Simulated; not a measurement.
**Single-point calculation of O**

System: O (Fm-3m, 1 atom in the cell).
Method: DFT, PBE, PAW with the program's default frozen-core files, scalar-relativistic, no spin polarisation.

Its volume is 0.51 times that of the source entry. It belongs to a series of runs on one base structure; here: volume scaled by 0.51, to set the pressure. Figures and captions count atoms from 1; the log counts them from 0 in places.

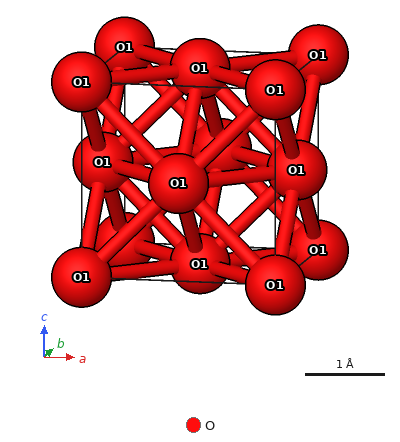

*The structure (ball-and-stick view of the cell 4 times as large as that of the calculation, set on its symmetry axes, seen slightly off an axis; atoms are numbered from 1 in the order of the input).*

Near neighbours in the crystal (not all of them lie inside the picture): O has 12 O at 1.79 Å.

### Input file
```yaml
crystal:
  lattice:
    - [0.0, 1.2689320341, 1.2689320341]
    - [1.2689320341, 0.0, 1.2689320341]
    - [1.2689320341, 1.2689320341, 0.0]
  atoms:
    - { symbol: O, position: [0.0, 0.0, 0.0] }
kpoints:
  mp_grid: { grid: [23, 23, 23] }
scf:
  occupations: { method: fermi_dirac, width: 0.08 }
hamiltonian:
  xc: pbe
  pseudopotentials: { kind: paw }
output:
  forces: true
  stress: true
  eigenvalues: true
```

Hardware: 1 thread of Intel Xeon (Sapphire Rapids), 64 GiB of memory available, shared host.

Launched with:
```bash
dft run input.yaml --threads 1 --pin off --max-ram 3584MiB --backend cpu --events-out ev --progress --plain --runs-dir out
```

### What the program printed
```
Engine: dft, x86_64-unknown-linux-gnu
Pseudopotentials: kind: paw
Pseudopotential: O, paw, valence charge 6, recommended cutoff 420 eV (normal), O.paw
Functional definition: PBE
  parameter kappa = 0.804
  parameter beta = 0.06672455060314922
  exchange = pbe_x(kappa = kappa, mu = beta*pi^2/3)
  correlation = pbe_c(beta = beta)
Crystal: 1 atoms, lattice volume = 4.086 Å³
Basis set: ecut = 420 eV, 65 PW (Γ), exchange–correlation on 24×24×24 points (8 copies of the dense FFT grid, shifted against one another)
Bands: 7, of which v1, the nominal top of the filled ones, is band 3 counted from 1 (2 counted from 0)
Symmetry: 48 space group operations
Space group: Fm-3m (ITA 225), of the structure as read, at distance tolerance 1.6e-5 Å
k-points: 364 of 12167
Non-local potential: O, projectors of the file, l = 0: 2, l = 1: 2, l = 2: 1
PAW form: soft (Blöchl's): semilocal exchange-correlation on the pseudo side does not see the compensation charge
PAW one-centre angular grid: O, 110 points (default); XC on 64 Gauss nodes
Initial density: superposition of atomic densities (neutral atoms: chi_scale 0, normalization atom), corrected by the library's trained network
Initial wavefunctions: pseudopotential atomic-orbital guess
Functional: x = pbe(κ = 0.804, μ = 0.2195149727645171), c = pbe(β = 0.06672455060314922)
SCF iter   1: F=—  HF=-559.427086 eV  |F-HF|=—  |Δ(HF+E_count)|=         —  Δρ=4.27e-2  dr2=3.29e-2  ethr=1.77e-3  ⟨swp⟩=4.9  Hψ=17893  notcnv=0
preconditioner: auto → none  [metal: Δε(μ)=0.021 eV  Ē_g=37.246 eV  σ=0.080 eV  W_gap=0.06  n_scr=0 (ndim 8)  ℏωp=45.0 eV  f_vac=0.000  D(μ)=0.51/eV (n_scr^D=8)]
SCF iter   2: F=—  HF=-559.416229 eV  |F-HF|=—  |Δ(HF+E_count)|=   1.09e-2  Δρ=1.38e-2  dr2=3.37e-3  ethr=5.49e-4  ⟨swp⟩=2.0  Hψ=6737  notcnv=0  defer=34
SCF iter   3: F=—  HF=-559.415640 eV  |F-HF|=—  |Δ(HF+E_count)|=   5.89e-4  Δρ=1.92e-3  dr2=2.57e-5  ethr=5.62e-5  ⟨swp⟩=2.9  Hψ=4254  notcnv=0  defer=34
SCF iter   4: F=—  HF=-559.415654 eV  |F-HF|=—  |Δ(HF+E_count)|=   1.40e-5  Δρ=2.49e-4  dr2=1.12e-6  ethr=4.28e-7  ⟨swp⟩=1.5  Hψ=2899  notcnv=0  defer=34
iter 5 did not close the SCF: its close was put off for the readings that it lacked (scf_convergence_deferred on its scf_iter line)
SCF iter   5: F=-559.415653 eV  HF=-559.415653 eV  |F-HF|=9.38e-10  |Δ(HF+E_count)|=   4.29e-7  Δρ=1.35e-5  dr2=1.46e-9  ethr=1.87e-8  ⟨swp⟩=2.2  Hψ=3413  notcnv=0  defer=34
SCF iter   6: F=-559.415653 eV  HF=-559.415653 eV  |F-HF|=3.52e-11  |Δ(HF+E_count)|=   1.19e-9  Δρ=1.76e-6  dr2=5.31e-11  ethr=2.44e-11  ⟨swp⟩=1.4  Hψ=7725  notcnv=0
SCF 1 converged in 6 iterations: F = -559.415653 eV  dr2 = 5.31e-11
  greatest PAW one-centre occupation: 0.934 electrons in one spin orbital (limit 2), on the O atom at site 0 (counted from 0), in its partial waves of l = 0
SCF converged after 6 iterations
Free energy (F): -559.415653 eV
Harris-Foulkes:  -559.415653 eV  (|F-HF|=3.52e-11)
Internal energy: -559.404814 eV  (E = F + TS)
E sigma→0 (E₀):  -559.410234 eV
Entropy (-TS):   -0.010840 eV (-10.840 meV/atom)
Fermi energy:    19.066105 eV
--- Per-component energies (eV) ---
  E_band       = 48.492225
  E_kinetic    = 184.438743
  E_local      = -131.387700  (includes V_loc(G=0)·N_el)
  E_nonlocal   = 50.341830
  E_hartree    = 38.549115
  E_xc         = -76.057789
  E_vxc        = -97.429944  (∫ρ·V_xc dr)
  E_paw        = -157.036589  (= ΣΔE_a)
  E_vpaw       = -34.571385  (= ΣTr[D̂ρ^β])
  E_aug_tail   = 0.002360  (compensation charges beyond the density's cutoff)
  E_ewald      = -468.254784
  E_smearing   = -0.010840  (= −TS)
  E_closure    = 0.000000  (closes the sum)
  Σ components = -559.415653   (vs F -559.415653, Δ=0.00e0)
--- Forces (eV/Å), atoms counted from 1 ---
  atom   1  O      0.00000000    -0.00000000     0.00000000
  max |Σ_I F_I| component: 8.22e-33 eV/Å
--- Stress (GPa, compression-positive) ---
      419.300222       0.000000       0.000000
        0.000000     419.300222       0.000000
       -0.000000       0.000000     419.300222
  P = ⅓ Tr σ = 419.3002 GPa (4193.002 kbar)
--- Band table (eV; the first three rows and the last of 364) ---
  k-point 0: bands = ["-12.6860", "23.6779", "23.6779", "23.6779", "54.9154", "63.0162", "63.0162"]
  k-point 1: bands = ["-12.5791", "23.4000", "23.6362", "23.6362", "54.9623", "61.6737", "63.1539"]
  k-point 2: bands = ["-12.2587", "22.5780", "23.5158", "23.5158", "55.0843", "59.3902", "63.5174"]
  k-point 363: bands = ["3.9810", "10.1365", "10.6982", "14.7483", "44.3593", "55.2225", "56.7376"]
```

### Results in brief

```csv
quantity,value
outcome,converged
space group (tolerance 0.01 Å),Fm-3m (225)
electrons treated,6
free energy,−559.4157 eV
Fermi energy,19.066 eV
pressure,419.30 GPa
largest force (length of the vector),under 0.001 eV/Å
wall time,1.4 s
peak memory,0.3 GiB
```

The cell is under a pressure of 419 GPa at this level, so it is not at its equilibrium volume.
